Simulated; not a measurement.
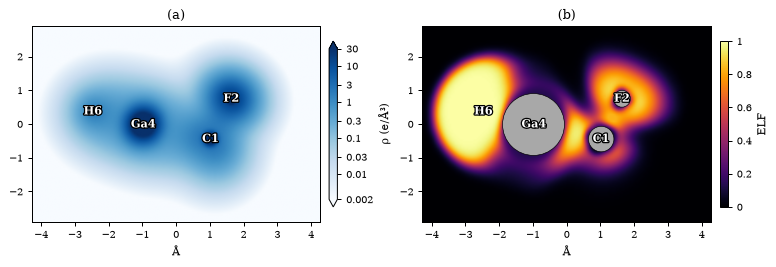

*CH2F2Ga (SMILES F[CH](F)[GaH+]) (charge +1). (a) total electron density; (b) electron localisation function on the plane of atoms F2, C1 and Ga4. Grey discs cover the atomic cores in the ELF map.*

Geometry: B3LYP-D3(BJ)/6-311G**.

All numbers below come from an electronic-structure code, isolated molecule in a Gaussian basis; Kohn-Sham density functional theory, functional PBE0.

```csv
atom,x (Å),y (Å),z (Å)
C,0.0820,-0.7982,-0.8298
F,-1.0622,-1.0317,-0.1632
F,1.0409,-1.6514,-0.4286
Ga,0.7065,1.0485,-0.1908
H,-0.0742,-0.8668,-1.9076
H,1.1769,2.3947,0.3992
```

### What does the map show?

The section cuts through C, F, Ga and H sites. C–F (1.34 Å): the density is about 2.3 e/Å³ at the midpoint, with its minimum of 1.9 e/Å³ about 0.5 Å from C; the ELF peaks at about 0.85 between the atoms (a shared but strongly polarised pair). C–Ga (2.05 Å): ρ at the midpoint is about 0.75 e/Å³; the ELF peaks at about 0.95 in the valence shell of C, 0.7 Å from its nucleus, and is about 0.75 at the midpoint. Ga–H (1.54 Å): the density is about 1.1 e/Å³ at the midpoint; the ELF climbs to about 1 towards the hydrogen. The ELF also peaks beside F2, away from the bonds: lone-pair regions.

The run behind this (6 atoms in its input) took 4.5 s on 2 threads of Arm Neoverse V1. The command was `dft run input.yaml --threads 2 --pin off --max-ram 4350MiB --events-out events.jsonl --progress --plain --runs-dir runs`. The host was shared, so the time is rough. The program was a development build.
